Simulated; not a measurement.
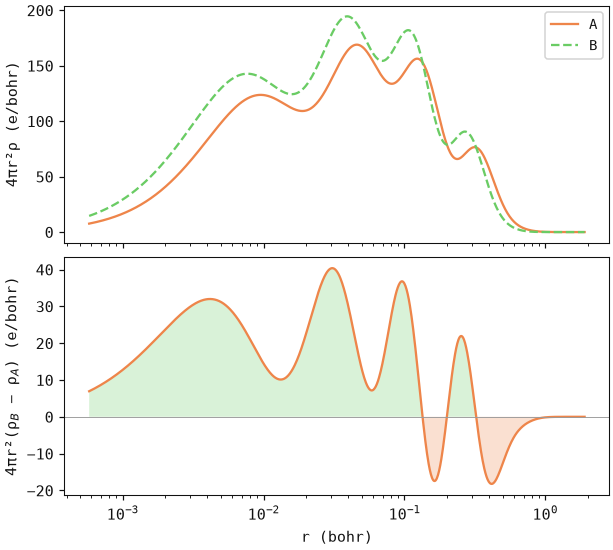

Two nuclei with the same 47 electrons, [Kr] 4d10 5s1 (high spin), were computed: Bk⁵⁰⁺; Fr⁴⁰⁺. Method: scalar-relativistic Kohn-Sham, r2SCAN, spin-polarised, spherical densities, finite nucleus; computed with the in-house radial solver.

The plot shows both radial densities and the radial density of run B less that of run A; on the logarithmic r axis, areas aren't charges.

Assign A and B and describe the change of the density.

Answer. A is Fr⁴⁰⁺; B is Bk⁵⁰⁺. B holds 4.7 electrons more than A where the difference is positive (most at r = 0.031 bohr) and 4.7 electrons fewer where it is negative (most at r = 0.41 bohr), with no net change. The larger nuclear charge draws every shell in.

Time and hardware: of two timed runs behind this, the shorter took 0.16 s of wall time and the longer 0.17 s, on one thread (processor not recorded).
